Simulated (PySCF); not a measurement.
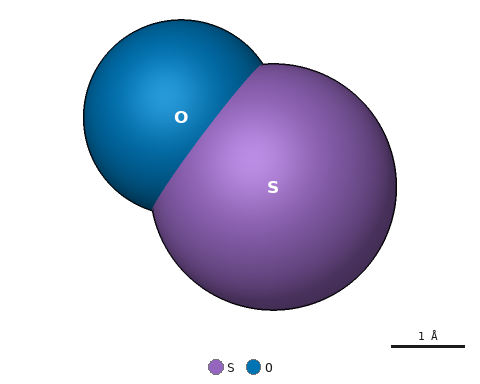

A diatomic species, drawn at its PBE0/aug-cc-pVDZ(-PP) (UKS) bond length. Charge −1, doublet. Singly occupied orbitals: π↑. Program: PySCF 2.14.0; S aug-cc-pV(D+d)Z, O aug-cc-pVDZ; non-relativistic.

Give the equilibrium distance, the harmonic wavenumber and the dissociation energy to ground-configuration atoms with PBE0/aug-cc-pVDZ(-PP) (UKS).

The species is SO(-).

```tsv
level	r_e (Å)	ω_e (cm⁻¹)	D_e (eV)
PBE0/aug-cc-pVDZ(-PP) (UKS)	1.588	912	4.30
```
